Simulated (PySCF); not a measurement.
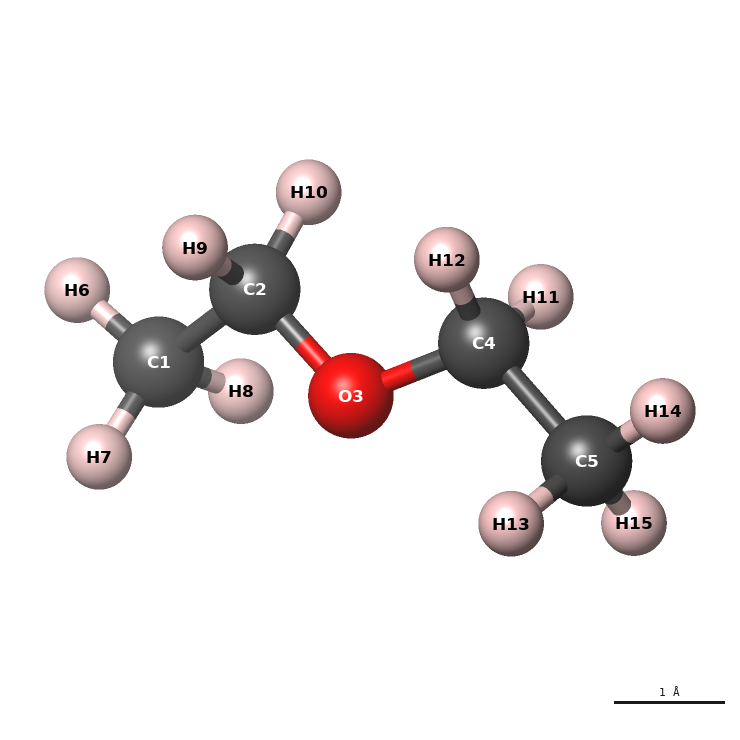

The atoms are numbered. Geometry: a frame of a GFN2-xTB molecular-dynamics simulation, not a minimum.

Give the bond lengths.

```
  bond  length (Å)   order
 C1–C2       1.526  single
 C1–H6       1.094  single
 C1–H7       1.075  single
 C1–H8       1.027  single
 C2–O3       1.367  single
 C2–H9       1.174  single
C2–H10       1.090  single
 O3–C4       1.406  single
 C4–C5       1.561  single
C4–H11       1.061  single
C4–H12       1.116  single
C5–H13       1.112  single
C5–H14       1.098  single
C5–H15       1.056  single
```

Time and hardware: the PBE0/pcSseg-1 NMR shielding run behind this (15 atoms in its input) needed 26 s on one thread (processor not recorded).
